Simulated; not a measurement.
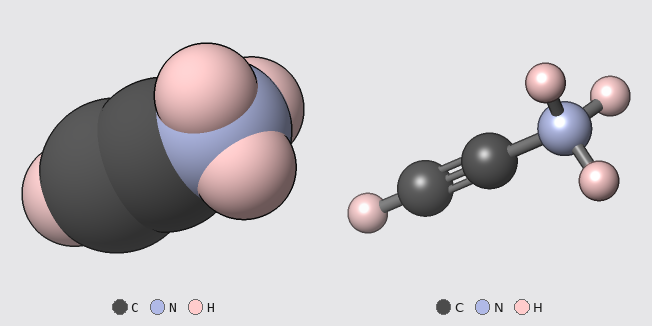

The same structure drawn twice, from different directions.

Charge +1, singlet. The computed structure is the end point of a PBE0-D4/def2-TZVP optimisation. No frequency run is at hand to confirm it as a minimum.

Which formula does it have?

C₂H₄N⁺, 7 atoms: 2 carbon, 4 hydrogen and 1 nitrogen.

Give a SMILES string for it.

C#C[NH3+]

How many atoms are distinct by symmetry?

5: 1 C, 1 C, 1 N, 1 H, 3 H.

Cost: the PBE0-D4/def2-TZVP relaxation behind this (7 atoms in its input) took 7 s on 2 threads of Arm Neoverse V2. The host was shared, so the time is rough. The program was a development build.
